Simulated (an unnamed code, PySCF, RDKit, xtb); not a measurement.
# Which structure has the formula CH6Al2BF?

Only the formula CH6Al2BF is given. Aim: find the structure of lowest free energy at 298.15 K, then its properties.

The funnel: GFN2-xTB relaxations, single points with a density functional, relaxations at BLYP-D3(BJ)/def2-SVP, harmonic vibrations, and a last energy at a higher level. All values are calculated.

7 further runs of the same task are left out: 7 set aside as unsound or not needed.

## (1) Candidates

All bonding patterns within simple valence rules are listed by program: one Lewis structure each, at most two rings and one unusual centre or charged pair. O–O, O–halogen and N–halogen bonds and N–N–N chains are not drawn. That gives 32 candidates.

c013 FB[CH2][AlH][AlH2]; c108 B[C](F)([AlH2])[AlH2]; c128 FC[BH][AlH][AlH2]; c132 B[CH2][Al]([F])[AlH2]; c139 [CH3][Al]([F])[BH][AlH2]; c166 C[BH][AlH][AlH][F]; c213 [CH3][AlH][B](F)[AlH2]; c234 [CH3][Al]([AlH2])[BH]F; c258 C[B](F)[AlH][AlH2]; c285 FB[CH]([AlH2])[AlH2]; c302 [BH2][Al]([AlH2])[CH2]F; c416 [CH3][AlH][AlH][BH]F; c450 [BH2][Al]([CH3])[AlH][F]; c466 B[CH2][AlH][AlH][F]; c476 [F][AlH][CH2][BH][AlH2]; c495 F[BH][AlH][CH2][AlH2]; c506 [BH2][AlH][AlH][CH2]F; c507 [F][AlH][BH][CH2][AlH2]; c508 FC[B]([AlH2])[AlH2]; c531 F[C@H]([AlH2])[BH][AlH2]; c536 [CH3][AlH][BH][AlH][F]; c539 [BH2][AlH][CH2][AlH][F]; c577 B[C@H](F)[AlH][AlH2]; c623 F[CH2][AlH][BH][AlH2]; c732 [BH2][Al]([F])[AlH][CH3]; c767 [BH2][Al]([F])[CH2][AlH2]; c773 [BH2][AlH][Al]([CH3])[F]; c827 B[C@H]([AlH2])[AlH][F]; c829 F[B]([AlH2])[CH2][AlH2]; c871 C[B]([AlH2])[AlH][F]; c916 [BH2][AlH][C@H](F)[AlH2]; c925 C[BH][Al]([F])[AlH2].

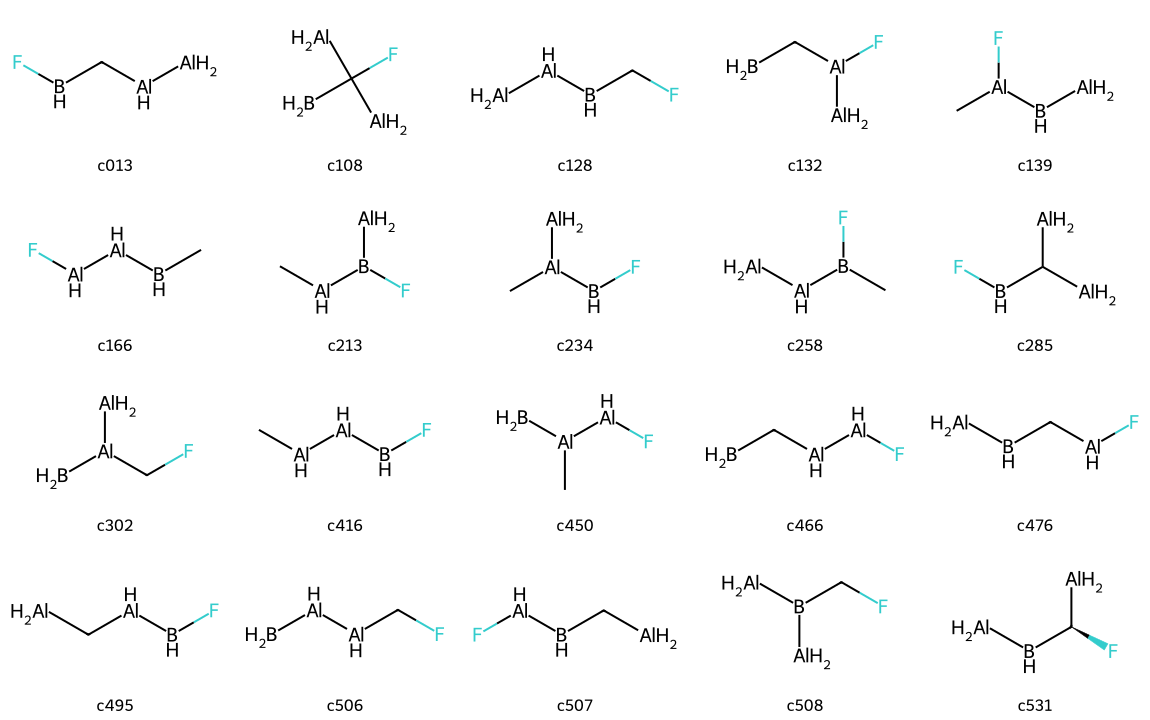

Structural formulas of the candidates (the first 20).

Candidates are built by distance geometry, with a force field where one applies, in up to four conformers (letters a to d). 6 starts with atoms placed at random are added, to find patterns that the rules miss.

## (2) First filter: tight binding

All 87 starts are relaxed the same way. One of them, c773c (enumerated, embedded by distance geometry and UFF), in full:

Contents of start.xyz:

```xyz
11
c773c
C      1.610262     0.868480    -1.368187
Al    -1.292446    -1.263959    -0.003338
Al     0.526833    -0.743137    -1.612463
B     -2.651503    -2.787557    -0.406792
F      0.402111    -1.424483    -3.280940
H     -3.477737    -3.056128     0.372502
H     -2.550187    -3.349093    -1.423153
H     -1.365396    -0.440958     1.367151
H      1.793791     1.042662    -0.269636
H      1.079653     1.823976    -1.822077
H      2.635036     0.723336    -1.840094
```

Launch:

```sh
$ xtb start.xyz --gfn 2 --opt
```

Log (excerpt; [...] marks lines left out):

```text
* xtb version 6.7.1
[...]
          :  # basis functions                  38          :
[...]
          :  # electrons                        26          :
[...]
          :  Hamiltonian                  GFN2-xTB          :
[...]
          :  net charge                          0          :
          :  unpaired electrons                  0          :
[...]
   *** convergence criteria satisfied after 21 iterations ***
[...]
   *** GEOMETRY OPTIMIZATION CONVERGED AFTER 27 ITERATIONS ***
[...]
   *** convergence criteria satisfied after 3 iterations ***
[...]
         ::                     SUMMARY                     ::
         :::::::::::::::::::::::::::::::::::::::::::::::::::::
         :: total energy             -13.295735871550 Eh    ::
         :: gradient norm              0.000871535420 Eh/a0 ::
         :: HOMO-LUMO gap              0.605655547077 eV    ::
         ::.................................................::
         :: SCC energy               -13.402025207994 Eh    ::
         :: -> isotropic ES            0.066680178851 Eh    ::
         :: -> anisotropic ES          0.006927812295 Eh    ::
         :: -> anisotropic XC         -0.011931865903 Eh    ::
         :: -> dispersion             -0.004780998091 Eh    ::
         :: repulsion energy           0.106289336443 Eh    ::
         :: add. restraining           0.000000000000 Eh    ::
         :: total charge               0.000000000000 e     ::
         :::::::::::::::::::::::::::::::::::::::::::::::::::::
[...]
        13        2.0000           -0.3297748              -8.9736 (HOMO)
        14        0.0000           -0.3075174              -8.3680 (LUMO)
[...]
          | TOTAL ENERGY              -13.295735871550 Eh   |
          | GRADIENT NORM               0.000871535420 Eh/α |
          | HOMO-LUMO GAP               0.605655547077 eV   |
           -------------------------------------------------
[...]
```

## (3) Distinct minima at GFN2-xTB

87 of the 87 relaxations converged; 17 ended on a minimum already found. 70 distinct structures remain, the lowest 22 here:

| label | start | SMILES after | spin | energy (kcal/mol) | note |
| --- | --- | --- | --- | --- | --- |
| c827b | drawn | [F][AlH]1[CH]2[BH2][AlH2]21 ‡ | singlet | 0.0 | bonds changed |
| c827c | drawn | [F][AlH]12[BH2][CH]1[AlH2]2 ‡ | singlet | 0.6 | bonds changed |
| c108a | drawn | [BH][CH]1[AlH2]2[H][AlH]12[F] ‡ | singlet | 0.9 | H-bridged |
| c827a | drawn | [BH2]1[CH]2[AlH2]3[F][AlH]123 ‡ | singlet | 1.6 | bonds changed |
| c507b | drawn | [BH]1[CH2][AlH2]2[F][AlH]12 ‡ | singlet | 7.4 | bonds changed |
| c512 | random and drawn | [BH]1[F][AlH2]2[AlH2][CH]12 ‡ | singlet | 13.3 |  |
| c507a | drawn | [F][AlH]1[BH]2[CH2][AlH2]21 ‡ | singlet | 14.1 | bonds changed |
| c450a | drawn | [CH3][Al]1[BH2][AlH]1[F] ‡ | singlet | 14.5 | bonds changed |
| c476a | drawn | [F][AlH]12[CH2][BH]1[AlH2]2 ‡ | singlet | 14.8 | bonds changed |
| c476b | drawn | [F][AlH]12[CH2][BH]1[AlH2]2 ‡ | singlet | 16.6 | bonds changed |
| c132a | drawn | B[CH2][Al]([F])[AlH2] | singlet | 16.9 |  |
| c466a | drawn | B[CH2][AlH][AlH][F] | singlet | 17.9 |  |
| c466b | drawn | B[CH2][AlH][AlH][F] | singlet | 18.2 |  |
| c132b | drawn | B[CH2][Al]([F])[AlH2] | singlet | 19.3 |  |
| c508b | drawn | [F][AlH2]1[CH2][B][AlH2]1 ‡ | singlet | 24.8 | bonds changed |
| c732b | drawn | [BH3][Al]([F])[Al][CH3] ‡ | singlet | 28.0 | bonds changed |
| c539a | drawn | [BH2][Al]12[H][AlH]1([F])[CH2]2 ‡ | singlet | 28.6 | H-bridged |
| c539b | drawn | [BH2][Al]1[CH2][AlH2]1[F] ‡ | singlet | 28.7 | bonds changed |
| c285a | drawn | [F][BH][CH]1[AlH2][AlH2]1 ‡ | singlet | 28.9 | bonds changed |
| c767a | drawn | [BH2][Al]1([F])[CH2][AlH2]1 ‡ | singlet | 30.6 | bonds changed |
| c767c | drawn | [BH2][Al]([F])[CH2][AlH2] | singlet | 31.4 |  |
| c767b | drawn | [BH2][Al]([F])[CH2][AlH2] | singlet | 31.9 |  |

‡ marks the bonded skeleton alone, with all bonds drawn single: no Lewis structure was assigned that passes a check against the bond lengths.

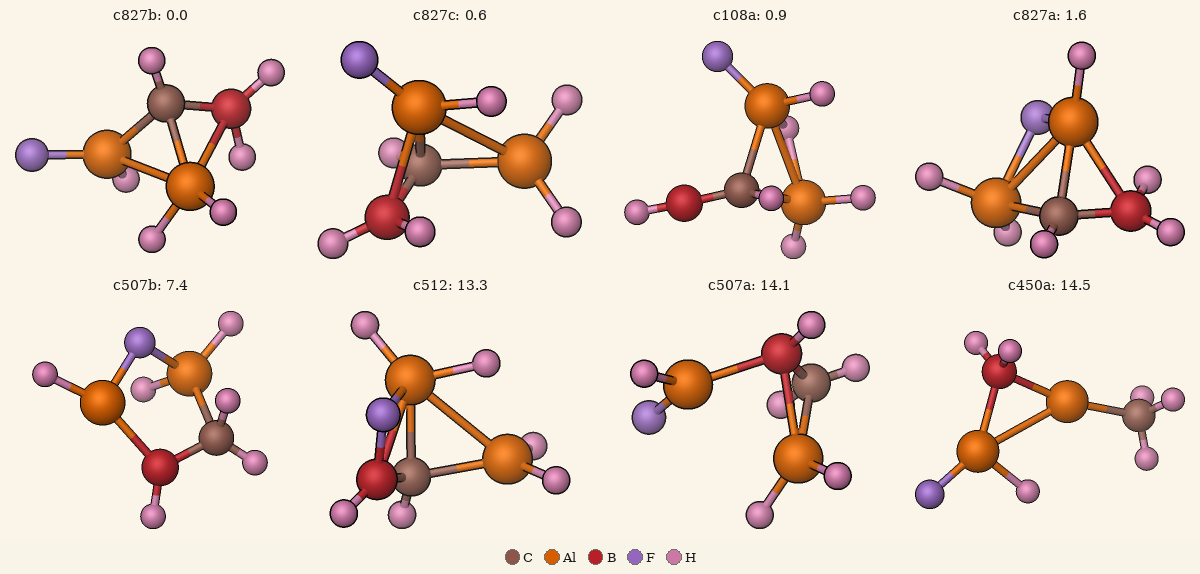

The 8 lowest minima that did not fall apart, with their GFN2-xTB energies in kcal/mol.

## (4) Single points on the low minima

A choice of the minima (the low ones first, few conformers of a pattern, up to a cap) and the lowest that fell apart get a single point at r2SCAN-D4/def2-SVP on the tight-binding geometry, and one at HF/STO-3G for comparison. The lowest singlets are also tried as triplets at the same geometry (label ending in t). The first, c827b:

Contents of input.yaml:

```yaml
crystal:
  periodic: [false, false, false]
  atoms:
    - {symbol: C, position_ang: [0.920408, 0.177022, -0.860678]}
    - {symbol: Al, position_ang: [-0.359149, 0.620380, 0.629058]}
    - {symbol: Al, position_ang: [0.638858, 2.119874, -1.363763]}
    - {symbol: B, position_ang: [-0.285342, -0.645217, -1.302135]}
    - {symbol: F, position_ang: [1.801404, 3.264723, -1.116671]}
    - {symbol: H, position_ang: [-0.301446, -1.787475, -1.563413]}
    - {symbol: H, position_ang: [-1.337870, -0.040102, -1.323889]}
    - {symbol: H, position_ang: [1.912552, -0.282626, -0.853895]}
    - {symbol: H, position_ang: [-0.849812, 2.150387, 0.454063]}
    - {symbol: H, position_ang: [-0.764623, 0.036706, 2.003592]}
    - {symbol: H, position_ang: [-0.470060, 2.535881, -2.335843]}
basis:
  gaussian: {orbitals: def2-SVP}
hamiltonian: {xc: {name: r2SCAN}, dispersion: d4}
scf: {lower_state_search: off}
```

Launch:

```sh
$ dft run input.yaml --threads 2 --pin off --max-ram 4350MiB --events-out events.jsonl --progress --plain --runs-dir runs
```

Log (excerpt; [...] marks lines left out):

```text
Warning: RAYON_NUM_THREADS=2 ignored (pool sized by the plan → 2); use --threads N
Functional definition: r2SCAN
  name "r2SCAN"
[...]
1194 factors; their error is unknown
[...]
mean field -17711.84028820 eV, -650.8981250749 hartree, gradient 3.1e-6 eV, S^2 0.000000; 0 other end points of the search recorded, 0 dependent functions left out
reference -17711.84030269 eV, -650.8981256072 hartree; 26, 26 occupied and 82, 82 virtual orbitals, 1194 factors
Total energy: -17711.89775878 eV, -650.9002370796 hartree
Checks for a lower state left out: stability, starts, cluster_reference, orbital_swaps, neighbouring_geometries, increment
```

It took 1.8 s on 2 threads of Arm Neoverse V2, shared host.

Relative energies in kcal/mol, each column from its lowest structure that stays in one piece:

| label | SMILES | spin | GFN2-xTB | HF/STO-3G | r2SCAN-D4/def2-SVP |
| --- | --- | --- | --- | --- | --- |
| c827a | [BH2]1[CH]2[AlH2]3[F][AlH]123 ‡ | singlet | 1.6 | 5.2 | 0.0 |
| c827b | [F][AlH]1[CH]2[BH2][AlH2]21 ‡ | singlet | 0.0 | 31.8 | 7.3 |
| c507b | [BH]1[CH2][AlH2]2[F][AlH]12 ‡ | singlet | 7.4 | 0.0 | 11.2 |
| c512 | [BH]1[F][AlH2]2[AlH2][CH]12 ‡ | singlet | 13.3 | 8.2 | 11.2 |
| c827c | [F][AlH]12[BH2][CH]1[AlH2]2 ‡ | singlet | 0.6 | 29.1 | 12.3 |
| c450a | [CH3][Al]1[BH2][AlH]1[F] ‡ | singlet | 14.5 | 52.6 | 22.5 |
| c132b | B[CH2][Al]([F])[AlH2] | singlet | 19.3 | 34.2 | 24.2 |
| c132a | B[CH2][Al]([F])[AlH2] | singlet | 16.9 | 55.2 | 25.1 |
| c466a | B[CH2][AlH][AlH][F] | singlet | 17.9 | 39.5 | 25.3 |
| c466b | B[CH2][AlH][AlH][F] | singlet | 18.2 | 35.1 | 25.8 |
| c108a | [BH][CH]1[AlH2]2[H][AlH]12[F] ‡ | singlet | 0.9 | 70.2 | 27.4 |
| c507a | [F][AlH]1[BH]2[CH2][AlH2]21 ‡ | singlet | 14.1 | 48.7 | 30.4 |
| c476a | [F][AlH]12[CH2][BH]1[AlH2]2 ‡ | singlet | 14.8 | 59.9 | 32.5 |
| c476b | [F][AlH]12[CH2][BH]1[AlH2]2 ‡ | singlet | 16.6 | 61.4 | 35.9 |
| c508b | [F][AlH2]1[CH2][B][AlH2]1 ‡ | singlet | 24.8 | 102.3 | 49.7 |
| c161 | [F][AlH]1[BH][CH2][Al]1.[H][H] ‡ | singlet | 75.9 | 132.8 | 72.8 |
| c507bt | [BH]1[CH2][AlH2]2[F][AlH]12 ‡ | triplet | – | – | 75.1 |
| c827at | [BH2]1[CH]2[AlH2]3[F][AlH]123 ‡ | triplet | – | – | 76.2 |
| c827bt | [F][AlH]1[CH]2[BH2][AlH2]21 ‡ | triplet | – | – | 89.7 |

‡ marks the bonded skeleton alone, with all bonds drawn single: no Lewis structure was assigned that passes a check against the bond lengths.

## (5) A second chance for lost patterns

Some ordinary bonding patterns rearranged or fell apart under GFN2-xTB. Their starts are relaxed at r2SCAN-D4/def2-SVP instead (label ending in r). The first, c013ar:

Contents of input.yaml:

```yaml
crystal:
  periodic: [false, false, false]
  atoms:
    - {symbol: C, position_ang: [0.770169, 0.412337, -0.497610]}
    - {symbol: Al, position_ang: [-0.940399, 1.227469, -1.131775]}
    - {symbol: Al, position_ang: [-3.147189, -0.001364, -0.878980]}
    - {symbol: B, position_ang: [0.661832, 0.208108, 1.138360]}
    - {symbol: F, position_ang: [1.554654, 0.889444, 1.959950]}
    - {symbol: H, position_ang: [-0.135432, -0.489794, 1.497851]}
    - {symbol: H, position_ang: [0.933712, -0.500578, -1.000796]}
    - {symbol: H, position_ang: [1.593460, 1.146145, -0.740054]}
    - {symbol: H, position_ang: [-0.950684, 2.638262, -1.882272]}
    - {symbol: H, position_ang: [-3.108708, -1.429271, -0.071752]}
    - {symbol: H, position_ang: [-4.458494, 0.617214, -1.381708]}
basis:
  gaussian:
    orbitals: def2-SVP
total_charge: 0
hamiltonian:
  xc: {name: r2SCAN}
  dispersion: d4
scf:
  lower_state_search: off
relax:
  f_tol: 0.01
```

Launch:

```sh
$ dft run input.yaml --threads 2 --pin off --max-ram 4350MiB --events-out events.jsonl --progress --plain --runs-dir runs
```

Log (excerpt; [...] marks lines left out):

```text
Warning: RAYON_NUM_THREADS=2 ignored (pool sized by the plan → 2); use --threads N
[...]
[... 2 set-up lines as earlier in the session ...]
[...]
1194 factors; their error is unknown
[...]
mean field -17710.32078973 eV, -650.8422845359 hartree, gradient 3.8e-6 eV, S^2 0.000000; 0 other end points of the search recorded, 0 dependent functions left out
[...]
reference -17710.32080392 eV, -650.8422850575 hartree; 26, 26 occupied and 82, 82 virtual orbitals, 1194 factors
[...]
Atom 7 at     1.698059     1.209366    -0.609758 Å, force    -0.002598    -0.001060    -0.001150 eV/Å
Atom 8 at    -0.557580     2.157675    -2.517723 Å, force    -0.000444     0.000175     0.000139 eV/Å
Atom 9 at    -3.485791    -1.431956    -1.379062 Å, force     0.000770     0.002716     0.001649 eV/Å
Atom 10 at    -4.020959     0.616467     0.324694 Å, force     0.002750    -0.002118    -0.004181 eV/Å
Dipole moment:     0.075977    -0.064004    -0.330557 e Å
Checks for a lower state left out: stability, starts, cluster_reference, orbital_swaps, neighbouring_geometries, increment
```

It took 55 s on 2 threads of Arm Neoverse V2, shared host.

Energies at r2SCAN-D4/def2-SVP after that relaxation, from the lowest structure of the screen (which was not relaxed at this level):

| label | SMILES | spin | energy (kcal/mol) |
| --- | --- | --- | --- |
| c013ar | FB[CH2][AlH][AlH2] | singlet | 25.2 |
| c108ar | [F][BH]1[H][AlH2][C]1[AlH2] ‡ | singlet | 88.5 |
| c128ar | [AlH2][AlH]1[BH][CH2][F]1 ‡ | singlet | 89.9 |
| c139ar | [CH3][Al]([F])[BH][AlH2] | singlet | 35.2 |
| c234ar | [CH3][Al]([AlH2])[BH]F | singlet | 46.4 |

‡ marks the bonded skeleton alone, with all bonds drawn single: no Lewis structure was assigned that passes a check against the bond lengths.

(Part 1 of 3 ends here.)
